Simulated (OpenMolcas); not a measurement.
# BSiH5 (boranylsilane), step by step, part 2 of 3

OpenMolcas 26.06.

### Step 5. The energy along one coordinate at SC-NEVPT2(2,2)/ANO-RCC-VDZP (DKH2, pt2 variant SC-NEVPT2) (run 4)

Contents of step4.input:

```
>>> COPY $CurrDir/step2.RasOrb $Project.RasOrb
>>> ForEach K in (1, 2, 3, 4, 5, 6, 7, 8, 9)

&GATEWAY
  Coord
  $CurrDir/point$K.xyz
  Basis
  ANO-RCC-VDZP
  Group
  NoSym

&SEWARD

&RASSCF
  FileOrb
  $Project.RasOrb
  Spin
  1
  Nactel
  2 0 0
  Inactive
  11
  Ras2
  2
  OrbListing
  Nothing

&CASPT2
  SC-NEVPT2
  Frozen
  6
>>> EndDo
```

Launch:

```console
$ export MOLCAS_MEM=1860
$ pymolcas step4.input > step4.log
```

The log of the run:

```text
--- Start Module: gateway ---

                                              &GATEWAY

                       available to each process: 1.9 GB of memory, 1 thread

++    Symmetry information:
      ---------------------

                    Character Table for C1

                             E
                    a        1  x, y, xy, Rz, z, xz, Ry, yz, Rx, I
--

++    Basis set information:
      ----------------------

      Basis set label: B.ANO-RCC...3S2P1D.

      Electronic valence basis set:
      ------------------
      Associated Effective Charge   5.000000 au
      Associated Actual Charge      5.000000 au
      Nuclear Model: Point charge

      Shell  nPrim  nBasis  Cartesian Spherical Contaminant
         s      14       3        X
         p       9       2        X
         d       5       1                 X

      Basis set label: SI.ANO-RCC...4S3P1D.

      Electronic valence basis set:
      ------------------
      Associated Effective Charge  14.000000 au
      Associated Actual Charge     14.000000 au
      Nuclear Model: Point charge

      Shell  nPrim  nBasis  Cartesian Spherical Contaminant
         s      17       4        X
         p      12       3        X
         d       5       1                 X

      Basis set label: H.ANO-RCC...2S1P.

      Electronic valence basis set:
      ------------------
      Associated Effective Charge   1.000000 au
      Associated Actual Charge      1.000000 au
      Nuclear Model: Point charge

      Shell  nPrim  nBasis  Cartesian Spherical Contaminant
         s       8       2        X
         p       4       1        X
--

++    Molecular structure info:
      -------------------------

                    ************************************************
                    **** Cartesian Coordinates / bohr, angstrom ****
                    ************************************************

     Center  Label                x              y              z                     x              y              z
        1      B1              -0.214998      -2.188611       0.144218             -0.113772      -1.158163       0.076317
        2      SI2              0.035013       1.542275      -0.522477              0.018528       0.816137      -0.276483
        3      H3              -2.261193      -3.136498       0.306357             -1.196572      -1.659763       0.162117
        4      H4               1.579486      -3.536930       0.391961              0.835828      -1.871663       0.207417
        5      H5              -1.164071       2.066227      -2.697017             -0.616000       1.093400      -1.427200
        6      H6              -1.311795       2.924421       1.533734             -0.694172       1.547537       0.811617
        7      H7               2.653039       2.550444      -0.694442              1.403928       1.349637      -0.367483

                    ***************************************
                    *    InterNuclear Distances / bohr    *
                    ***************************************

               1 B1            2 SI2           3 H3            4 H4            5 H5            6 H6
    1 B1       0.000000
    2 SI2      3.798223        0.000000
    3 H3       2.260906        5.277352        0.000000
    4 H4       2.258211        5.387015        3.862446        0.000000
    5 H5       5.203556        2.537903        6.106740        6.961628        0.000000
    6 H6       5.410805        2.819968        6.256400        7.170231        4.319441        0.000000
    7 H7       5.602467        2.810701        7.582387        6.276059        4.337638        4.563391

               7 H7
    7 H7       0.000000

                    *******************************************
                    *    InterNuclear Distances / angstrom    *
                    *******************************************

               1 B1            2 SI2           3 H3            4 H4            5 H5            6 H6
    1 B1       0.000000
    2 SI2      2.009933        0.000000
    3 H3       1.196420        2.792654        0.000000
    4 H4       1.194994        2.850685        2.043919        0.000000
    5 H5       2.753604        1.343000        3.231547        3.683935        0.000000
    6 H6       2.863275        1.492263        3.310745        3.794323        2.285750        0.000000
    7 H7       2.964698        1.487359        4.012426        3.321148        2.295379        2.414843

               7 H7
    7 H7       0.000000

                    **************************************
                    *    Valence Bond Angles / degree    *
                    **************************************
                          Atom centers                 Phi
                      3 H3       1 B1       4 H4       117.45
                      5 H5       2 SI2      6 H6       107.33
                      5 H5       2 SI2      7 H7       108.28
                      6 H6       2 SI2      7 H7       108.28
--

            Nuclear Potential Energy             48.18435897 au

--- Stop Module: gateway /rc=_RC_ALL_IS_WELL_ ---

--- Start Module: seward ---

                                              &SEWARD

                       available to each process: 1.9 GB of memory, 1 thread

[... 122 lines left out ...]
                                         RASSCF iterations: Energy and convergence statistics
[... 22 lines left out ...]
      conf/sym  11     Coeff  Weight
[... 24 lines left out ...]
      Final state energy(ies):
[... 85 lines left out ...]
      Spin density orbitals for root   1 are written to the SPDORB.1 file
[... 93 lines left out ...]
      Reference energy:        -317.1135697684
[... 16 lines left out ...]
      Total energy:            -317.2890713597
[... 282 lines left out ...]
      Convergence after 12 iterations
[... 16 lines left out ...]
      Natural orbitals and occupation numbers for root  1
[... 23 lines left out ...]
::    RASSCF root number  1 Total energy:   -317.12464278
[... 94 lines left out ...]
 ###    WARNING: User changed nr of frozen orbitals.                         ###
[... 84 lines left out ...]
      Total energy:            -317.2995613646
[... 15 lines left out ...]
      Reference weight:           0.92923
[... 286 lines left out ...]
      Note: transformation to natural orbitals
[... 12 lines left out ...]
      *                                                    Final results                                                     *
[... 20 lines left out ...]
      Von Neumann Entropy (Root   1) =  0.10596
[... 139 lines left out ...]
      Imaginary shift                            0.00
[... 40 lines left out ...]
      Reference weight:           0.92876
[... 27 lines left out ...]
::    SC-NEVPT2 Root  1     Total energy:   -317.29479861
[... 275 lines left out ...]
      printout of CI-coefficients larger than  0.05 for root  1
[... 12 lines left out ...]
++    Final optimization conditions:
[... 46 lines left out ...]
      Dipole Moment (debye):
[... 126 lines left out ...]
 Compute H0 matrices for state    1
[... 29 lines left out ...]
  FINAL SC-NEVPT2 RESULT:
[... 206 lines left out ...]
      Nuclear repulsion energy =   45.76056979
[... 90 lines left out ...]
      energy=    -317.070215
[... 15 lines left out ...]
      RASSCF energy for state  1                   -317.07021487
[... 92 lines left out ...]
      Natural orbitals for root   1 are written to the RASORB.1 file
[... 92 lines left out ...]
  FINAL PC-NEVPT2 RESULT:
[... 15 lines left out ...]
      Reference energy:        -317.0702148692
[... 273 lines left out ...]
                                         RASSCF iterations: Energy and convergence statistics
[... 22 lines left out ...]
      conf/sym  11     Coeff  Weight
[... 24 lines left out ...]
      Final state energy(ies):
[... 83 lines left out ...]
      Spin density orbitals for root   1 are written to the SPDORB.1 file
[... 93 lines left out ...]
      Reference energy:        -317.0367395054
[... 16 lines left out ...]
      Total energy:            -317.2085185059
[... 280 lines left out ...]
      Convergence after 13 iterations
[... 16 lines left out ...]
      Natural orbitals and occupation numbers for root  1
[... 23 lines left out ...]
::    RASSCF root number  1 Total energy:   -317.01144403
[... 92 lines left out ...]
 ###    WARNING: User changed nr of frozen orbitals.                         ###
[... 84 lines left out ...]
      Total energy:            -317.1831251010
[... 15 lines left out ...]
      Reference weight:           0.92578
[... 286 lines left out ...]
      Note: transformation to natural orbitals
[... 12 lines left out ...]
      *                                                    Final results                                                     *
[... 20 lines left out ...]
      Von Neumann Entropy (Root   1) =  0.91552
[... 137 lines left out ...]
      Imaginary shift                            0.00
[... 40 lines left out ...]
      Reference weight:           0.92496
[... 27 lines left out ...]
::    SC-NEVPT2 Root  1     Total energy:   -317.16958863
[... 275 lines left out ...]
      printout of CI-coefficients larger than  0.05 for root  1
[... 12 lines left out ...]
++    Final optimization conditions:
[... 46 lines left out ...]
      Dipole Moment (debye):
[... 11 lines left out ...]
      LoProp population analysis for root number:  1
      -----------------------------------------------

++    LoProp analysis:
      ----------------

++    Static properties:
      ------------------

      LoProp Charges per center

                   B1       SI2      H3       H4       H5       H6       H7
      Nuclear      5.0000  14.0000   1.0000   1.0000   1.0000   1.0000   1.0000
      Electronic  -5.1176 -13.6725  -0.9960  -0.9938  -1.0020  -1.1050  -1.1132

      Total       -0.1176   0.3275   0.0040   0.0062  -0.0020  -0.1050  -0.1132
--

      Natural Bond Order analysis for root number:  1

++    Natural Bond Order analysis
      ---------------------------
      Based on LoProp computed density
      -------------------------------------------------------------------------------------
      Atom A       Atom B       Bond Order
      -------------------------------------------------------------------------------------
      NBO located      0.993 non-bonded electrons on atom B1
      NBO located      1.004 non-bonded electrons on atom SI2
      NBO located      0.999 non-bonded electrons on atom SI2
      NBO located      1.000 non-bonded electrons on atom SI2
      NBO located      1.000 non-bonded electrons on atom SI2
      NBO located      1.000 non-bonded electrons on atom SI2
      The remaining    8.003 electrons are to be considered as diffuse
--

--

      Average orbitals are written to the RASORB file
      Natural orbitals for root   1 are written to the RASORB.1 file
      Spin density orbitals for root   1 are written to the SPDORB.1 file

--- Stop Module: rasscf /rc=_RC_ALL_IS_WELL_ ---
--- Module rasscf spent 1 second ---

--- Start Module: caspt2 ---

                                              &CASPT2

                       available to each process: 1.9 GB of memory, 1 thread

 ###############################################################################
 ###    WARNING: User changed nr of frozen orbitals.                         ###
 ###############################################################################

++    Wave function specifications:
      -----------------------------

      Number of closed shell electrons          10
      Number of electrons in active shells       2
      Max number of holes in RAS1 space          0
      Max number of electrons in RAS3 space      0
      Number of inactive orbitals                5
      Number of active orbitals                  2
      Number of secondary orbitals              44
      Spin quantum number                      0.0
      State symmetry                             1
      Number of CSFs                             3
      Number of CASSCF root(s) available         1
      NEVPT2 state passed to geometry opt.       1
      A file JOBMIX will be created
      This is a CASSCF or RASSCF reference function
--

++    Orbital specifications:
      -----------------------

      Symmetry species                           1
                                                 a
      Frozen orbitals                            6
      Inactive orbitals                          5
      Active orbitals                            2
      Secondary orbitals                        44
      Deleted orbitals                           0
      Number of basis functions                 57
--

++    NEVPT2 specifications:
      ----------------------

      Type of calculation                        SS-NEVPT2
      Internal contraction for energies          partially and strongly contracted
                                                 (PC-NEVPT2 and SC-NEVPT2)
      Denominator threshold for SC-NEVPT2        1.00E-09
      Fock operator                              state-specific
      0th-order Hamiltonian                      DYALL
      IPEA shift                                 0.00
      Real shift                                 0.00
      Imaginary shift                            0.00
      The input orbitals will be transformed to quasi-canonical
--

--------------------------------------------------------------------------------
 Estimated memory requirements:
  POLY3 :                   250070
  RHS:                      275005
  SIGMA :                   289600
  PRPCTL:                        0
 Available workspace:    232488966

++ NEVPT2 computation for group   1

********************************************************************************
 Multi-State initialization phase begins for group   1
--------------------------------------------------------------------------------
********************************************************************************
 Compute H0 matrices for state    1
--------------------------------------------------------------------------------
--------------------------------------------------------------------------------
 H0 matrices have been computed.

********************************************************************************
  NEVPT2 EQUATION SOLUTION
--------------------------------------------------------------------------------

  Total nr of NEVPT2 parameters:
   Before reduction:       51993
   After  reduction:       47853

 Variance of |WF0>:       0.4228857572
-----------------------------------------------------------------------------------------------------------------------------

  FINAL PC-NEVPT2 RESULT:

      Reference energy:        -316.9936815023
      E2 (Non-variational):      -0.1718682700
      E2 (Variational):          -0.1718682700
      Total energy:            -317.1655497723
      Residual norm:              0.0000000000
      Reference weight:           0.92470

      Contributions to the PC-NEVPT2 correlation energy
      Active & Virtual Only:         -0.0000564733
      One Inactive Excited:          -0.0239566975
      Two Inactive Excited:          -0.1478550992

  FINAL SC-NEVPT2 RESULT:

      Reference energy:        -316.9936815023
      E2 (Non-variational):      -0.1718626524
      E2 (Variational):          -0.1718626524
      Total energy:            -317.1655441546
      Residual norm:              0.0000000000
      Reference weight:           0.92472

      Contributions to the SC-NEVPT2 correlation energy
      Active & Virtual only:         -0.0000564889
      One Inactive Excited:          -0.0239511470
      Two Inactive Excited:          -0.1478550165

   (Skip denominator check etc. with SC-NEVPT2 wavefunction)

   (Skipping property calculation,
    use PROP keyword to activate)
--

  Total SC-NEVPT2 energies:
::    SC-NEVPT2 Root  1     Total energy:   -317.16554415

  A NEW JOBIPH FILE NAMED 'JOBMIX' IS PREPARED.
********************************************************************************
--- Stop Module: caspt2 /rc=_RC_ALL_IS_WELL_ ---

>>> END FOREACH

.##################.
.# Happy landing! #.
.##################.

    Timing: Wall=67.12 User=59.28 System=6.96
```

Run time: 68 s. Hardware: 1 thread of Intel Xeon Platinum 8259CL at 2.50GHz (Skylake/Cascade Lake), shared host; peak memory 0.41 GiB.

The scan, from its lowest point:

```
H5–Si2 (Å)  energy (kJ/mol)
     1.343             27.5
     1.492              0.0
     1.642             12.5
     1.865             64.4
     2.164            149.2
     2.537            239.0
     2.985            305.7
     3.582            341.2
     4.477            351.8
```

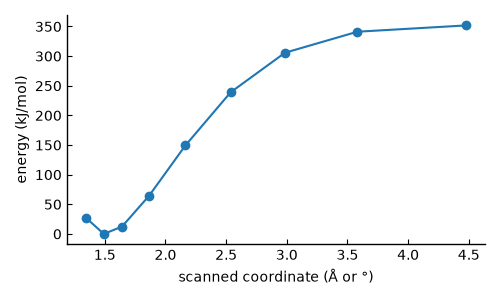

Energy along the scan.

[end of part 2 of 3]
